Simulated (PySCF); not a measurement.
System: C$_{10}$H$_{10}$Fe (charge +1, doublet).

```xyz
21

Fe   -0.0021    0.0039   -0.0005
C     1.2027   -0.0004    1.7620
C     0.3777    1.1533    1.7175
C    -0.9805    0.7245    1.6558
C    -0.9870   -0.7050    1.6588
C     0.3668   -1.1461    1.7225
C     1.2047    0.0021   -1.7612
C     0.3746    1.1523   -1.7200
C    -0.9818    0.7178   -1.6585
C    -0.9823   -0.7117   -1.6586
C     0.3736   -1.1472   -1.7202
H     2.2928   -0.0057    1.7747
H     0.7250    2.1864    1.7094
H    -1.8565    1.3715    1.6212
H    -1.8689   -1.3441    1.6258
H     0.7042   -2.1825    1.7175
H     2.2948    0.0016   -1.7729
H     0.7174    2.1869   -1.7132
H    -1.8606    1.3611   -1.6260
H    -1.8615   -1.3544   -1.6255
H     0.7155   -2.1821   -1.7127
```

Geometry: PBE0-D3(BJ)/def2-SVP.

Computed with DFT single point, gas phase, functional B3LYP (PySCF 2.14.0, density-fitted response routines).

> Predict the electron density, electron localisation function and spin density between the atoms.

C–C (1.42 Å): ρ is about 2 e/Å³ halfway; the ELF peaks at about 0.95 between the atoms; a covalent bond.
C–H (1.09 Å): ρ is about 2.1 e/Å³ halfway; the ELF climbs to about 1 towards the hydrogen, as it does in any bond to H (a covalent bond by its length).
The unpaired spin (1 electron) lies mostly on Fe1 (about 1.1), in electrons by Hirshfeld's partition.

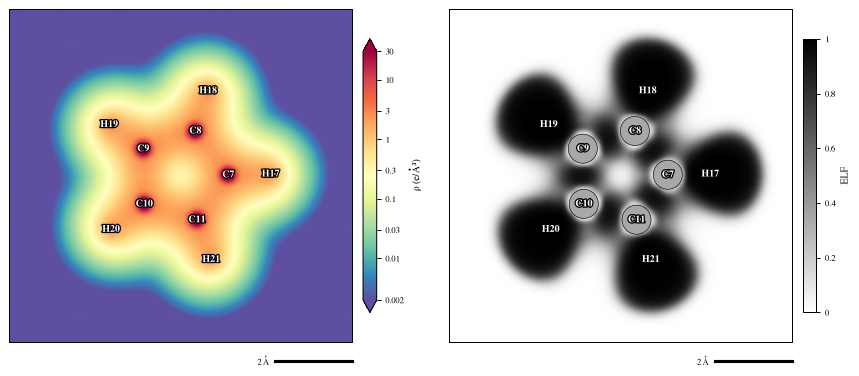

Computed electron density and electron localisation function on the plane of atoms C9, C10 and H20, in this order. Grey discs cover the atomic cores in the ELF map. 

The PySCF run behind this (21 atoms in its input, one SCF iteration) took 5.1 min on 4 threads of Intel Xeon 6975P-C, with a peak memory of 3.9 GiB. The host was shared with other jobs.
